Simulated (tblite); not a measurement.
## C₅H₇FSi₂: geometry relaxation (part 1 of 4)

- system: C₅H₇FSi₂
- method: GFN2-xTB geometry optimisation, gas phase (tblite 0.8.0)

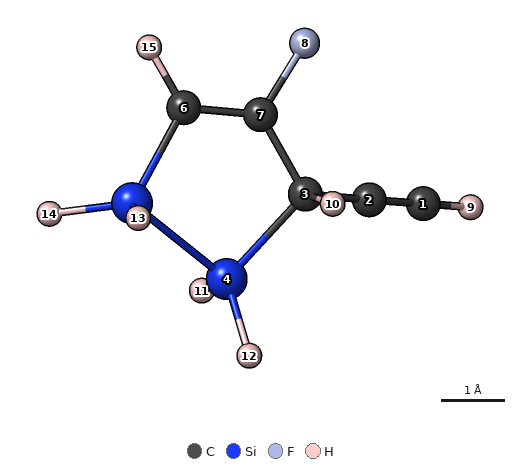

**Figure 1.** The starting structure (ball-and-stick view, seen at a tilt; atoms are numbered from 1 in the order of the input). Bond lengths as drawn: C–C 1.21 to 1.47 Å, C–F 1.42 Å, C–H 1.06 to 1.13 Å, C–Si 1.84 to 1.88 Å, H–Si 1.44 to 1.48 Å and Si–Si 2.28 Å.

The input
```
{"job": {"kind": "relax", "xc": "GFN2-xTB", "basis": "xTB"}, "charge": 0, "multiplicity": 1}
C      2.841500    -1.543600    -0.102000
C      1.799900    -0.957100     0.100400
C      0.559600    -0.236000     0.363600
Si    -0.868800    -1.162000    -0.430300
Si    -2.074300     0.768600    -0.436800
C     -0.502900     1.708900    -0.604800
C      0.571700     1.117400    -0.201800
F      1.822600     1.789400    -0.291500
H      3.747900    -2.059500    -0.273600
H      0.345400    -0.183600     1.473100
H     -0.608700    -1.641400    -1.765100
H     -1.460000    -2.149500     0.492900
H     -2.776800     0.976900     0.819300
H     -2.894300     0.835400    -1.644200
H     -0.507200     2.744100    -1.026600
```

The first line tells a small driver script what to run in tblite; the rest is the geometry in Å.

Run on 1 CPU thread, shared host.

Command:
```bash
OMP_NUM_THREADS=1 python <driver script> task.json out
```

The program's output
```
step      E/eV     max force
  0    -607.55780    3.400
  1    -607.72782    3.407
  2    -607.75109    3.911
  3    -607.84246    1.439
  4    -607.87474    0.533
  5    -607.90823    0.577
  6    -607.96659    0.706
  7    -607.98391    0.436
  8    -608.00598    0.476
  9    -608.02569    0.667
 10    -608.04724    0.614
 11    -608.05859    0.312
 12    -608.06419    0.175
 13    -608.06729    0.189
 14    -608.06965    0.159
 15    -608.07133    0.092
 16    -608.07238    0.094
 17    -608.07327    0.118
 18    -608.07427    0.097
 19    -608.07515    0.071
 20    -608.07579    0.059
 21    -608.07636    0.093
 22    -608.07706    0.102
 23    -608.07793    0.091
 24    -608.07878    0.091
 25    -608.07943    0.056
 26    -608.07999    0.069
 27    -608.08068    0.076
 28    -608.08162    0.117
 29    -608.08279    0.128
 30    -608.08410    0.107
 31    -608.08549    0.092
 32    -608.08699    0.101
 33    -608.08852    0.095
 34    -608.09002    0.097
 35    -608.09146    0.100
 36    -608.09278    0.105
 37    -608.09392    0.098
 38    -608.09493    0.089
 39    -608.09594    0.092
 40    -608.09707    0.095
 41    -608.09824    0.115
 42    -608.09929    0.089
 43    -608.10023    0.109
 44    -608.10128    0.109
 45    -608.10261    0.095
 46    -608.10420    0.116
 47    -608.10594    0.109
 48    -608.10787    0.140
 49    -608.11022    0.121
 50    -608.11282    0.144
 51    -608.11505    0.133
 52    -608.11658    0.103
 53    -608.11730    0.124
 54    -608.11845    0.106
 55    -608.11968    0.091
 56    -608.12253    0.137
 57    -608.12507    0.141
 58    -608.12811    0.164
 59    -608.12991    0.122
 60    -608.13093    0.173
 61    -608.13292    0.215
 62    -608.13524    0.214
 63    -608.14225    0.218
 64    -608.14476    0.126
 65    -608.14731    0.133
 66    -608.14856    0.221
 67    -608.14964    0.195
 68    -608.15093    0.075
 69    -608.15237    0.060
 70    -608.15319    0.099
 71    -608.15402    0.056
 72    -608.15476    0.095
 73    -608.15557    0.063
 74    -608.15636    0.084
 75    -608.15694    0.055
 76    -608.15736    0.075
 77    -608.15769    0.061
 78    -608.15809    0.071
 79    -608.15855    0.073
 80    -608.15907    0.064
 81    -608.15962    0.061
 82    -608.16008    0.043
 83    -608.16057    0.056
 84    -608.16093    0.052
 85    -608.16129    0.050
 86    -608.16160    0.051
 87    -608.16205    0.062
 88    -608.16245    0.065
 89    -608.16270    0.029
 90    -608.16282    0.037
 91    -608.16292    0.035
 92    -608.16308    0.046
 93    -608.16324    0.043
 94    -608.16331    0.021
 95    -608.16333    0.019
 96    -608.16334    0.009
```

Trajectory as extended XYZ (Å, eV, eV/Å), 53 of the 97 frames kept, from step=0 to step=96
```
15
Properties=species:S:1:pos:R:3:forces:R:3 step=0 energy=-607.55780
C     2.8415   -1.5436   -0.1020   -1.1680   0.6590   0.2460
C     1.7999   -0.9571    0.1004    1.2170  -0.4660   0.2490
C     0.5596   -0.2360    0.3636    1.4000  -0.7950   0.9790
Si   -0.8688   -1.1620   -0.4303   -1.4410  -0.6590   0.2060
Si   -2.0743    0.7686   -0.4368   -0.9040  -0.6710  -0.3710
C    -0.5029    1.7089   -0.6048   -1.3500   2.8960  -1.1610
C     0.5717    1.1174   -0.2018    2.7100   0.6520   0.2550
F     1.8226    1.7894   -0.2915   -1.3150  -0.9490   0.1570
H     3.7479   -2.0595   -0.2736   -0.3040   0.1590  -0.0050
H     0.3454   -0.1836    1.4731    0.4950  -0.0760  -0.8280
H    -0.6087   -1.6414   -1.7651    0.3190  -0.3540  -0.1870
H    -1.4600   -2.1495    0.4929    0.4170  -0.1340  -0.1900
H    -2.7768    0.9769    0.8193   -0.1930   0.3170   0.0470
H    -2.8943    0.8354   -1.6442   -0.1920   0.3620   0.0990
H    -0.5072    2.7441   -1.0266    0.3100  -0.9410   0.5060
15
Properties=species:S:1:pos:R:3:forces:R:3 step=2 energy=-607.75109
C     2.8489   -1.5478   -0.1030   -3.0980   1.7730   0.6680
C     1.7988   -0.9502    0.1162    3.4480  -1.8270  -0.2630
C     0.5960   -0.2556    0.3827   -0.5730   0.5830  -0.4400
Si   -0.9049   -1.1767   -0.4251   -0.1880   0.0530  -0.0370
Si   -2.0946    0.7531   -0.4467    0.1140   0.0950  -0.0890
C    -0.5167    1.7570   -0.6201    0.6230  -1.1700   0.7240
C     0.6115    1.1441   -0.2033   -1.5500   0.1580  -0.1970
F     1.7933    1.7659   -0.2874    0.3760   0.0090   0.0140
H     3.7343   -2.0522   -0.2731    0.4820  -0.2870  -0.1640
H     0.3602   -0.1862    1.4528    0.3450  -0.0520  -0.0190
H    -0.5995   -1.6519   -1.7692    0.2020  -0.2680   0.0970
H    -1.4487   -2.1560    0.4891    0.1660  -0.4900   0.1190
H    -2.7830    0.9862    0.8204   -0.1860   0.2510  -0.0520
H    -2.9018    0.8462   -1.6428   -0.3850   0.3200  -0.1280
H    -0.4981    2.7321   -1.0180    0.2220   0.8520  -0.2330
15
Properties=species:S:1:pos:R:3:forces:R:3 step=4 energy=-607.87474
C     2.8372   -1.5408   -0.0997    0.3670  -0.1960  -0.0540
C     1.8197   -0.9576    0.1235   -0.2470   0.3170   0.3500
C     0.5913   -0.2485    0.3715    0.0250  -0.0940  -0.1790
Si   -0.9104   -1.1769   -0.4252   -0.1190  -0.0920   0.0070
Si   -2.0944    0.7543   -0.4494   -0.1650   0.0610  -0.0960
C    -0.5158    1.7473   -0.6118   -0.0370   0.2000   0.0420
C     0.5952    1.1423   -0.2029   -0.1900   0.0100  -0.0170
F     1.7966    1.7631   -0.2867   -0.0520  -0.1400   0.0250
H     3.7353   -2.0531   -0.2751   -0.0150  -0.0050  -0.0420
H     0.3702   -0.1876    1.4504    0.3220  -0.0400  -0.1590
H    -0.5941   -1.6592   -1.7668    0.1740  -0.2450   0.1220
H    -1.4438   -2.1683    0.4915    0.1980  -0.3880   0.0490
H    -2.7877    0.9931    0.8187   -0.1420   0.2340  -0.1080
H    -2.9114    0.8549   -1.6455   -0.2960   0.3110  -0.0390
H    -0.4923    2.7449   -1.0200    0.1770   0.0670   0.0990
15
Properties=species:S:1:pos:R:3:forces:R:3 step=6 energy=-607.96659
C     2.8429   -1.5422   -0.0972    0.0410   0.0010   0.0080
C     1.8415   -0.9435    0.1673   -0.1030   0.0940  -0.2820
C     0.5920   -0.2521    0.3441   -0.1050  -0.2710   0.2440
Si   -0.9384   -1.1912   -0.4227    0.1640  -0.0910   0.0660
Si   -2.1155    0.7600   -0.4662   -0.0920   0.1950  -0.0780
C    -0.5359    1.7719   -0.6043    0.5270  -0.4150   0.2190
C     0.5770    1.1401   -0.2008   -0.5170   0.3000  -0.3680
F     1.7877    1.7393   -0.2822   -0.0330   0.0510  -0.0170
H     3.7348   -2.0548   -0.2823    0.1260  -0.0640   0.0200
H     0.4202   -0.1939    1.4266   -0.0690   0.0250   0.0630
H    -0.5659   -1.6983   -1.7507    0.0530  -0.1590   0.2130
H    -1.4123   -2.2279    0.4982    0.2090  -0.1290  -0.0910
H    -2.8110    1.0303    0.8042   -0.0830   0.1430  -0.1930
H    -2.9582    0.9038   -1.6524   -0.1400   0.2200   0.0870
H    -0.4633    2.7666   -1.0094    0.0200   0.0980   0.1100
15
Properties=species:S:1:pos:R:3:forces:R:3 step=7 energy=-607.98391
C     2.8446   -1.5422   -0.0963    0.0110   0.0220   0.0140
C     1.8466   -0.9387    0.1742   -0.0640   0.0130  -0.4100
C     0.5900   -0.2565    0.3399   -0.0800  -0.1580   0.2230
Si   -0.9432   -1.1965   -0.4209    0.1620  -0.0410   0.0850
Si   -2.1223    0.7646   -0.4718   -0.0200   0.1390  -0.0670
C    -0.5379    1.7756   -0.6010    0.3170  -0.2830   0.0960
C     0.5690    1.1405   -0.2038   -0.2230   0.0750  -0.2430
F     1.7845    1.7337   -0.2813   -0.0630   0.0740  -0.0260
H     3.7366   -2.0562   -0.2838    0.0890  -0.0310   0.0450
H     0.4325   -0.1951    1.4216   -0.1580   0.0420   0.1490
H    -0.5575   -1.7115   -1.7428    0.0300  -0.1400   0.2040
H    -1.4004   -2.2461    0.4986    0.1970  -0.0670  -0.1140
H    -2.8186    1.0427    0.7971   -0.0750   0.1270  -0.1910
H    -2.9730    0.9206   -1.6529   -0.1000   0.1980   0.1000
H    -0.4553    2.7729   -1.0043   -0.0230   0.0300   0.1350
15
Properties=species:S:1:pos:R:3:forces:R:3 step=9 energy=-608.02569
C     2.8504   -1.5415   -0.0937   -0.0110   0.0340   0.0030
C     1.8524   -0.9287    0.1614   -0.0320  -0.1710  -0.3990
C     0.5821   -0.2701    0.3408    0.1240   0.1830   0.0270
Si   -0.9443   -1.2080   -0.4112   -0.0380   0.1110   0.0790
Si   -2.1358    0.7805   -0.4882    0.1280  -0.1160  -0.0370
C    -0.5370    1.7766   -0.5952   -0.3480   0.1670  -0.2290
C     0.5535    1.1327   -0.2172    0.4980  -0.3960   0.2010
F     1.7729    1.7267   -0.2813   -0.0750   0.0430  -0.0330
H     3.7446   -2.0598   -0.2837   -0.0450   0.0760   0.0750
H     0.4479   -0.1947    1.4226   -0.1930   0.0430   0.1830
H    -0.5373   -1.7494   -1.7129    0.0140  -0.1020   0.1020
H    -1.3621   -2.2899    0.4921    0.1310   0.0160  -0.0860
H    -2.8403    1.0784    0.7693   -0.0650   0.0980  -0.1210
H    -3.0116    0.9705   -1.6477   -0.0120   0.1410   0.0770
H    -0.4399    2.7848   -0.9827   -0.0760  -0.1270   0.1570
15
Properties=species:S:1:pos:R:3:forces:R:3 step=11 energy=-608.05859
C     2.8569   -1.5399   -0.0922   -0.0280   0.0280  -0.0230
C     1.8475   -0.9299    0.1195   -0.0650  -0.1910  -0.0390
C     0.5825   -0.2754    0.3496    0.1130   0.1710  -0.0980
Si   -0.9430   -1.2104   -0.3980   -0.1320   0.1130  -0.0080
Si   -2.1395    0.7888   -0.5038    0.0410  -0.1940   0.0030
C    -0.5375    1.7707   -0.5975   -0.1830   0.0330  -0.1330
C     0.5528    1.1150   -0.2251    0.2050  -0.0370   0.2320
F     1.7611    1.7266   -0.2842    0.0680   0.0110  -0.0200
H     3.7510   -2.0589   -0.2782   -0.0380   0.0790   0.0280
H     0.4443   -0.1911    1.4362   -0.0030  -0.0150  -0.0320
H    -0.5210   -1.7868   -1.6791    0.0100  -0.0370   0.0230
H    -1.3211   -2.3226    0.4799    0.0470   0.0270   0.0190
H    -2.8620    1.1136    0.7363   -0.0350   0.0510  -0.0490
H    -3.0422    1.0205   -1.6364    0.0620   0.0680   0.0250
H    -0.4344    2.7877   -0.9545   -0.0620  -0.1080   0.0720
15
Properties=species:S:1:pos:R:3:forces:R:3 step=13 energy=-608.06729
C     2.8572   -1.5385   -0.0937   -0.0010   0.0030  -0.0300
C     1.8396   -0.9405    0.1061   -0.0920  -0.0590   0.0760
C     0.5876   -0.2696    0.3497   -0.0650  -0.0360  -0.0370
Si   -0.9468   -1.2045   -0.3961    0.0040  -0.0150  -0.0220
Si   -2.1376    0.7805   -0.5055   -0.0570  -0.0310   0.0160
C    -0.5389    1.7641   -0.6024    0.0970  -0.1210   0.0410
C     0.5584    1.1156   -0.2181   -0.0800   0.1710   0.0140
F     1.7636    1.7294   -0.2861    0.0830   0.0360   0.0030
H     3.7510   -2.0546   -0.2752    0.0320   0.0190  -0.0060
H     0.4400   -0.1910    1.4381    0.0750  -0.0380  -0.0940
H    -0.5195   -1.7931   -1.6720   -0.0020  -0.0090   0.0310
H    -1.3126   -2.3228    0.4780    0.0300   0.0250   0.0450
H    -2.8664    1.1204    0.7280   -0.0210   0.0260  -0.0380
H    -3.0411    1.0304   -1.6322    0.0540   0.0440  -0.0070
H    -0.4391    2.7823   -0.9464   -0.0560  -0.0170   0.0070
15
Properties=species:S:1:pos:R:3:forces:R:3 step=15 energy=-608.07133
C     2.8563   -1.5370   -0.0961   -0.0140   0.0040  -0.0220
C     1.8324   -0.9502    0.1059   -0.0160  -0.0120   0.0210
C     0.5863   -0.2678    0.3453   -0.0500  -0.0680  -0.0030
Si   -0.9499   -1.2033   -0.3963    0.0510  -0.0690   0.0030
Si   -2.1404    0.7743   -0.5058   -0.0200   0.0660   0.0060
C    -0.5390    1.7580   -0.6039    0.0600  -0.0220   0.0660
C     0.5610    1.1224   -0.2114   -0.0180   0.0080  -0.0690
F     1.7692    1.7321   -0.2863    0.0020   0.0330   0.0310
H     3.7525   -2.0509   -0.2742    0.0150   0.0150  -0.0040
H     0.4445   -0.1937    1.4325    0.0360  -0.0310  -0.0180
H    -0.5179   -1.7982   -1.6664   -0.0060  -0.0090   0.0020
H    -1.3054   -2.3231    0.4806    0.0180   0.0320   0.0490
H    -2.8710    1.1268    0.7213   -0.0280   0.0160  -0.0070
H    -3.0385    1.0399   -1.6313    0.0370   0.0310  -0.0370
H    -0.4445    2.7784   -0.9415   -0.0680   0.0070  -0.0170
15
Properties=species:S:1:pos:R:3:forces:R:3 step=17 energy=-608.07327
C     2.8555   -1.5360   -0.0986   -0.0040  -0.0060  -0.0180
C     1.8285   -0.9555    0.1066    0.0270  -0.0090  -0.0280
C     0.5832   -0.2706    0.3420    0.0400   0.0000   0.0000
Si   -0.9496   -1.2068   -0.3957   -0.0130  -0.0010   0.0060
Si   -2.1432    0.7754   -0.5068    0.0380   0.0180  -0.0010
C    -0.5382    1.7557   -0.6012   -0.0460   0.0590   0.0190
C     0.5623    1.1237   -0.2117    0.0550  -0.1000  -0.0300
F     1.7712    1.7347   -0.2844   -0.0390  -0.0010   0.0370
H     3.7542   -2.0479   -0.2740   -0.0090   0.0240   0.0010
H     0.4503   -0.1971    1.4288   -0.0080  -0.0160   0.0300
H    -0.5159   -1.8042   -1.6619   -0.0030  -0.0200  -0.0320
H    -1.2981   -2.3246    0.4851    0.0040   0.0180   0.0600
H    -2.8768    1.1337    0.7159   -0.0290   0.0110   0.0100
H    -3.0375    1.0503   -1.6331    0.0390   0.0220  -0.0430
H    -0.4504    2.7772   -0.9384   -0.0520   0.0000  -0.0100
15
Properties=species:S:1:pos:R:3:forces:R:3 step=18 energy=-608.07427
C     2.8550   -1.5358   -0.1006    0.0080  -0.0130  -0.0160
C     1.8267   -0.9586    0.1059    0.0360  -0.0010  -0.0400
C     0.5824   -0.2727    0.3406    0.0620   0.0280   0.0010
Si   -0.9492   -1.2090   -0.3952   -0.0460   0.0350   0.0000
Si   -2.1436    0.7769   -0.5071    0.0400  -0.0170  -0.0010
C    -0.5376    1.7552   -0.5986   -0.0670   0.0590  -0.0040
C     0.5637    1.1223   -0.2135    0.0410  -0.0880   0.0010
F     1.7714    1.7364   -0.2822   -0.0390  -0.0220   0.0320
H     3.7549   -2.0456   -0.2739   -0.0020   0.0170  -0.0030
H     0.4529   -0.1994    1.4277   -0.0220  -0.0070   0.0340
H    -0.5153   -1.8076   -1.6606   -0.0050  -0.0220  -0.0350
H    -1.2945   -2.3241    0.4894   -0.0030   0.0090   0.0610
H    -2.8805    1.1373    0.7134   -0.0220   0.0060   0.0060
H    -3.0351    1.0559   -1.6354    0.0460   0.0160  -0.0360
H    -0.4556    2.7766   -0.9374   -0.0280   0.0000   0.0010
15
Properties=species:S:1:pos:R:3:forces:R:3 step=20 energy=-608.07579
C     2.8547   -1.5363   -0.1050    0.0250  -0.0180  -0.0110
C     1.8247   -0.9635    0.1029    0.0310   0.0280  -0.0310
C     0.5836   -0.2749    0.3393    0.0120   0.0150   0.0020
Si   -0.9500   -1.2103   -0.3951   -0.0360   0.0280  -0.0040
Si   -2.1423    0.7778   -0.5066   -0.0110  -0.0330   0.0010
C    -0.5376    1.7549   -0.5941   -0.0260  -0.0020  -0.0160
C     0.5660    1.1187   -0.2165   -0.0430   0.0190   0.0360
F     1.7706    1.7384   -0.2772   -0.0120  -0.0380   0.0120
H     3.7566   -2.0414   -0.2740    0.0350  -0.0140  -0.0190
H     0.4546   -0.2034    1.4274   -0.0160   0.0060   0.0060
H    -0.5160   -1.8117   -1.6614   -0.0200  -0.0120   0.0010
H    -1.2909   -2.3198    0.4996   -0.0050   0.0130   0.0400
H    -2.8862    1.1412    0.7108   -0.0060  -0.0050  -0.0180
H    -3.0263    1.0629   -1.6410    0.0500   0.0050  -0.0180
H    -0.4661    2.7754   -0.9368    0.0220   0.0090   0.0200
```

The GFN2-xTB geometry optimisation behind this (15 atoms in its input) took 1.4 s (wall time) on one thread of Arm Neoverse N1, with a peak memory of 0.18 GiB. The machine was shared, so the time is rough.
